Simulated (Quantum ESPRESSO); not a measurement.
# 1T-HfO2, 1 layer: a series in biaxial strain, part 3 of 7

Aim: how the results for 1T-HfO2, 1 layer change with biaxial strain.

Quantum ESPRESSO 7.5; plane-wave DFT, PBE, GBRV ultrasoft pseudopotentials.

So far. Step 2 (Variable-cell relaxation of the reference):  The last row is no step: it is a fresh SCF in the final cell with a new plane-wave basis, +0 meV from the row before. Step 3 (Relaxing the ions, -4 %): The relaxation lowers the energy by 26 meV an atom.

## (4) Self-consistent run, -4 %

The self-consistent run of this member.

The input, m0.scf.in:

```
&control
  prefix = 'm0.scf'
  outdir = './out'
  pseudo_dir = './pseudo'
  calculation = 'scf'
  tprnfor = .true.
/
&system
  ibrav = 0
  nat = 3
  ntyp = 2
  ecutwfc = 40
  ecutrho = 200
  occupations = 'smearing'
  smearing = 'fd'
  degauss = 0.002
  nbnd = 16
/
&electrons
  conv_thr = 1e-09
  mixing_beta = 0.4
  electron_maxstep = 120
  mixing_mode = 'plain'
/
ATOMIC_SPECIES
  O   15.9990  o_pbe_v1.2.uspp.F.UPF
  Hf  178.4900  hf_pbe_v1.uspp.F.UPF
CELL_PARAMETERS angstrom
  3.11666098272000 0.00000000000000 0.00000000000000
  -1.55833049184000 2.69910758592000 0.00000000000000
  0.00000000000000 0.00000000000000 17.51859087600000
ATOMIC_POSITIONS crystal
  O   0.666666666700 0.333333333300 0.441328759000
  Hf  0.000000000000 0.000000000000 0.500000000000
  O   0.333333333300 0.666666666700 0.558671241000
K_POINTS automatic
  12 12 1 0 0 0
```

On the command line:

```sh
OMP_NUM_THREADS=1 mpirun -n 4 pw.x -nk 4 -in m0.scf.in > m0.scf.out
```

Output:

```text
[banner, memory and clock lines left out]
Program PWSCF v.7.5 starts
[citation notice left out]

[...]
Message from routine setup:
[...]
bravais-lattice index     =            0
     lattice parameter (alat)  =       5.8896  a.u.
     unit-cell volume          =     994.5017 (a.u.)^3
     number of atoms/cell      =            3
     number of atomic types    =            2
     number of electrons       =        24.00
     number of Kohn-Sham states=           16
     kinetic-energy cutoff     =      40.0000  Ry
     charge density cutoff     =     200.0000  Ry
     scf convergence threshold =      1.0E-09
     mixing beta               =       0.4000
     number of iterations used =            8  plain     mixing
     Exchange-correlation= SLA  PW   PBE  PBE
                           (   1   4   3   4   0   0   0)

[...]
PseudoPot. # 1 for O  read from file:
     ./pseudo/o_pbe_v1.2.uspp.F.UPF
     Pseudo is Ultrasoft + core correction, Zval =  6.0
     Generated by new atomic code, or converted to UPF format
     Using radial grid of  737 points,  5 beta functions with:
                l(1) =   0
                l(2) =   0
                l(3) =   1
                l(4) =   1
                l(5) =   2
     Q(r) pseudized with  8 coefficients,  rinner =    0.900   0.900   0.900
                                                       0.900   0.900

     PseudoPot. # 2 for Hf read from file:
     ./pseudo/hf_pbe_v1.uspp.F.UPF
     Pseudo is Ultrasoft + core correction, Zval = 12.0
     Generated by new atomic code, or converted to UPF format
     Using radial grid of  921 points,  8 beta functions with:
                l(1) =   0
                l(2) =   0
                l(3) =   0
                l(4) =   1
                l(5) =   1
                l(6) =   2
                l(7) =   2
                l(8) =   3
     Q(r) pseudized with  6 coefficients,  rinner =    1.200   1.200   1.200
                                                       1.200   1.200   1.200
                                                       1.200

     atomic species   valence    mass     pseudopotential
     O                 6.00    15.99900     O ( 1.00)
     Hf               12.00   178.49000     Hf( 1.00)

     12 Sym. Ops., with inversion, found

[...]
number of k points=    19  Fermi-Dirac smearing, width (Ry)=  0.0020
[...]
Dense  grid:    47447 G-vectors     FFT dimensions: (  27,  27, 150)

     Smooth grid:    34003 G-vectors     FFT dimensions: (  24,  24, 135)

     Check: negative core charge=   -0.000017

     Initial potential from superposition of free atoms

     starting charge      22.0000, renormalised to      24.0000

     negative rho (up, down):  1.122E-01 0.000E+00
     Starting wfcs are   21 randomized atomic wfcs

     per-process dynamical memory:    44.0 Mb

     Self-consistent Calculation

     iteration #  1     ecut=    40.00 Ry     beta= 0.40
     Davidson diagonalization with overlap
     ethr =  1.00E-02,  avg # of iterations =  7.1

     negative rho (up, down):  1.087E-01 0.000E+00

     total energy              =    -223.89893139 Ry
     estimated scf accuracy    <       0.95452056 Ry

     iteration #  2     ecut=    40.00 Ry     beta= 0.40
[...]
negative rho (up, down):  1.082E-01 0.000E+00

[...]
total energy              =    -223.97435942 Ry
     estimated scf accuracy    <       0.16603406 Ry

     iteration #  3     ecut=    40.00 Ry     beta= 0.40
[...]
negative rho (up, down):  1.089E-01 0.000E+00

[...]
total energy              =    -223.98038885 Ry
     estimated scf accuracy    <       0.02334203 Ry

     iteration #  4     ecut=    40.00 Ry     beta= 0.40
[...]
negative rho (up, down):  1.097E-01 0.000E+00

[...]
total energy              =    -223.98492446 Ry
     estimated scf accuracy    <       0.00102334 Ry

     iteration #  5     ecut=    40.00 Ry     beta= 0.40
[...]
negative rho (up, down):  1.100E-01 0.000E+00

[...]
total energy              =    -223.98510336 Ry
     estimated scf accuracy    <       0.00013144 Ry

     iteration #  6     ecut=    40.00 Ry     beta= 0.40
[...]
negative rho (up, down):  1.100E-01 0.000E+00

[...]
total energy              =    -223.98511187 Ry
     estimated scf accuracy    <       0.00003627 Ry

[...]
iteration #  9     ecut=    40.00 Ry     beta= 0.40
[...]
negative rho (up, down):  1.100E-01 0.000E+00

[...]
total energy              =    -223.98512266 Ry
     estimated scf accuracy    <       0.00000001 Ry

     iteration # 10     ecut=    40.00 Ry     beta= 0.40
[...]
negative rho (up, down):  1.100E-01 0.000E+00

[...]
total energy              =    -223.98512266 Ry
     estimated scf accuracy    <       0.00000002 Ry

     iteration # 11     ecut=    40.00 Ry     beta= 0.40
[...]
negative rho (up, down):  1.100E-01 0.000E+00

[...]
total energy              =    -223.98512267 Ry
     estimated scf accuracy    <          1.2E-09 Ry

     iteration # 12     ecut=    40.00 Ry     beta= 0.40
[...]
negative rho (up, down):  1.100E-01 0.000E+00

[...]
End of self-consistent calculation

          k = 0.0000 0.0000 0.0000 (  4201 PWs)   bands (ev):

   -63.6397 -32.6153 -32.0470 -32.0470 -21.1073 -19.1194  -7.5226  -7.4069
    -7.4069  -4.6734  -4.1579  -4.1579   1.5403   2.3003   3.0866   3.2864

          k = 0.0000 0.0962 0.0000 (  4209 PWs)   bands (ev):

   -63.6356 -32.5974 -32.1322 -32.0617 -20.9751 -19.2021  -7.4409  -7.3865
    -7.3189  -4.5814  -4.4365  -4.2618   1.4770   1.7258   2.5275   3.1885

[...]
the Fermi energy is    -1.5170 ev

!    total energy              =    -223.98512267 Ry
     estimated scf accuracy    <          6.6E-11 Ry
     smearing contrib. (-TS)   =       0.00000000 Ry
     internal energy E=F+TS    =    -223.98512267 Ry

     The total energy is F=E-TS. E is the sum of the following terms:
     one-electron contribution =    -942.93390166 Ry
     hartree contribution      =     472.86619041 Ry
     xc contribution           =     -90.59606600 Ry
     ewald contribution        =     336.67865457 Ry

     convergence has been achieved in  12 iterations

     negative rho (up, down):  1.100E-01 0.000E+00

     Forces acting on atoms (cartesian axes, Ry/au):

     atom    1 type  1   force =    -0.00000000   -0.00000000   -0.00035392
     atom    2 type  2   force =    -0.00000000    0.00000000    0.00000000
     atom    3 type  1   force =     0.00000000   -0.00000000    0.00035392

     Total force =     0.000501     Total SCF correction =     0.000013

[...]
```

Elapsed: 20 s, on 4 MPI ranks of Intel Xeon Platinum 8259CL at 2.50GHz (Skylake/Cascade Lake), shared host; peak memory 0.44 GiB; 78 s of CPU time.

Numbers from this step:

* free energy: -3047.4728 eV
* Fermi energy: -1.517 eV
* valence top, on the run's zero: -4.005 eV
* conduction bottom, on the run's zero: 0.7939 eV
* gap by band count: 4.798 eV

## (5) Electrostatic potential, -4 %

plot_num = 11 writes the bare and Hartree potential, from which vacuum levels or, in a crystal, the mean potential are read.

The input, m0.pot.in:

```
&inputpp
  prefix = 'm0.scf'
  outdir = './out'
  filplot = 'm0.pot.dat'
  plot_num = 11
/
```

On the command line:

```sh
OMP_NUM_THREADS=1 mpirun -n 4 pp.x -in m0.pot.in > m0.pot.out
```

Output:

```text
[banner, memory and clock lines left out]
Program POST-PROC v.7.5 starts

          URL

     ./out/m0.scf.save/

     IMPORTANT: XC functional enforced from input :
     Exchange-correlation= PBE
                           (   1   4   3   4   0   0   0)
     Any further DFT definition will be discarded
     Please, verify this is what you really want

     Check: negative core charge=   -0.000017

     negative rho (up, down):  1.100E-01 0.000E+00

     Calling punch_plot, plot_num =  11
     Writing data to file  m0.pot.dat
     Message from routine chdens:
     namelist plot not found or invalid, exiting
```

Run time: 1.8 s. Hardware: 4 MPI ranks; peak memory 0.11 GiB.

This step gave:

```
slope of the potential above                                          : 9.11e-7 eV/Å
upper vacuum line continued to the top atoms, over the valence top    : 8.295 eV
slope of the potential below                                          : -6.57e-6 eV/Å
lower vacuum line continued to the bottom atoms, over the valence top : 8.295 eV
vacuum level at the upper face over the valence top of the mesh       : 8.295 eV
vacuum level at the lower face over the valence top of the mesh       : 8.295 eV
```

Electrostatic potential energy of an electron; zero at the highest filled level of the SCF mesh. Table of potential energy, planar mean by z:

| z (Å) | potential energy, planar mean (eV) |
| --- | --- |
| 0 | 8.30 |
| 1 | 8.30 |
| 2 | 8.30 |
| 3 | 8.30 |
| 4 | 8.30 |
| 5 | 8.29 |
| 6 | 8.24 |
| 7 | 6.37 |
| 8 | -8.35 |
| 9 | -6.18 |
| 10 | -3.14 |
| 11 | 7.96 |
| 12 | 8.28 |
| 13 | 8.29 |
| 14 | 8.30 |
| 15 | 8.30 |
| 16 | 8.30 |
| 17 | 8.30 |

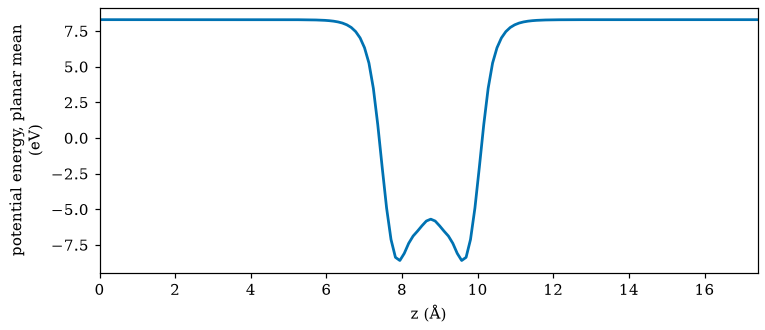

Potential energy, planar mean against z.

(Continued in part 4 of 7.)

[Logs are printed without paths, hosts, clocks, repeated set-up lines and the standing remarks that a program may print on its own settings, such as how far it seeks lower states.]

[Hosts, paths, dates, database ids (printed as entryN), source tags and the programs' standing remarks are cut or masked in the printed files.]

[Maps of the electrostatic potential energy from the unnamed code leave out the sawtooth potential of an applied field or a dipole correction, so their vacuum need not be flat; planar profiles and work functions include it.]
